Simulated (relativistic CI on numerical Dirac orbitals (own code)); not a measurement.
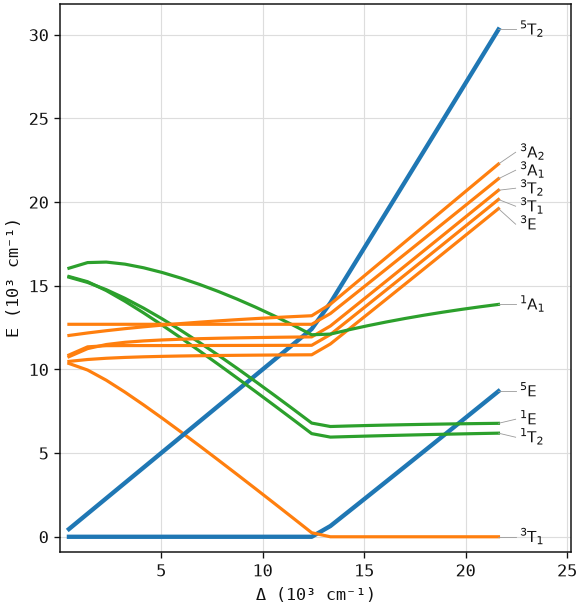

Term energies above the ground term against the cubic field splitting, with B = 460 cm⁻¹, C = 2,140 cm⁻¹. Parametric ligand-field model of a d shell (Racah B and C, crystal field, no spin-orbit coupling), computed by exact diagonalisation. Parity subscripts are left off.

> Which d count and geometry does this diagram belong to?

d⁴ in an octahedral field (d⁶ in a tetrahedral field gives the same diagram). The ground state changes: ⁵E from Δ = 460 cm⁻¹, then ³T₁ from Δ = 13,340 cm⁻¹. This is a change of spin, from S = 2.0 to S = 1.0, between Δ = 12,420 cm⁻¹ and Δ = 13,340 cm⁻¹. At Δ = 19,780 cm⁻¹ the lowest spin-allowed transitions from ³T₁ go to ³E at 17,800 cm⁻¹ (562 nm), ³T₁ at 18,400 cm⁻¹ (545 nm) and ³T₂ at 18,900 cm⁻¹ (529 nm).
